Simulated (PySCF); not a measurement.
# Frequency calculation, with input and output: SiCl4

The run: frequency calculation of SiCl4 (Silane, tetrachloro-), SMILES Cl[Si](Cl)(Cl)Cl. Method and program: B3LYP/pcSseg-1 displacements along normal modes, gas phase (PySCF 2.14.0).

The input sets isotopic masses.

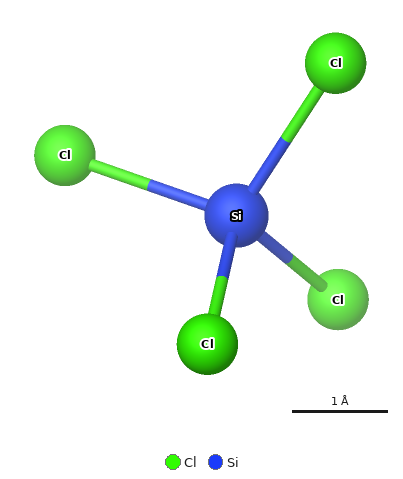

Figure 1. The input geometry (ball-and-stick view, seen at a tilt). Bond lengths as drawn: Cl–Si 2.05 Å.

**Input file**
```
{"job": {"xc": "B3LYP", "basis": "pcSseg-1", "grid": 2, "temperatures": [500, 1000], "kind": "vib", "mass_numbers": [37, 30, 35, 35, 35]}, "charge": 0, "multiplicity": 1}
Cl    -1.531821    -0.313572     1.298663
Si     0.006928     0.002276    -0.013822
Cl     0.105294    -1.555770    -1.337697
Cl    -0.315153     1.746655    -1.035240
Cl     1.769240     0.131821     1.019356
```

The first line tells a small driver script what to run in PySCF; the rest is the geometry in Å.

Run on 1 CPU thread, shared host.

Launch command:
```bash
OMP_NUM_THREADS=1 python <driver script> task.json out
```

**Output**
```
mode    cm-1    km/mol   phi_rrr   E(+)/cm-1  E(-)/cm-1
  1    143.13     0.00      -1.6      25.71      25.82
  2    143.34     0.00      11.8      26.23      25.38
  3    214.09     7.89       0.0      38.54      38.54
  4    214.87     8.14       0.0      38.67      38.67
  5    215.08     8.10      -0.2      38.71      38.73
  6    402.42     0.05      47.0      74.15      70.76
  7    585.32   190.74     106.0     109.30     101.67
  8    589.39   192.03      49.7     107.98     104.41
  9    589.53   192.03     -65.3     103.87     108.58
```

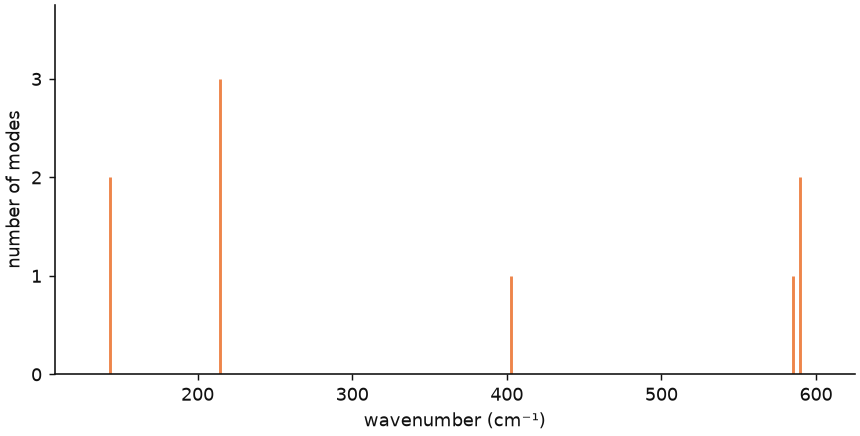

Figure 2. Harmonic vibrational wavenumbers from the force constants; neighbouring modes closer than 3 cm⁻¹ are counted in one stick. 9 modes from 143 to 590 cm⁻¹, none imaginary.

**Key numbers**

```csv
quantity,value
outcome,converged
"wavenumbers, lowest and highest",143 and 590 cm⁻¹
wall time,2.8 min
peak memory,0.58 GiB
```

Hardware: one thread of Arm Neoverse V2. The machine was shared with other jobs.
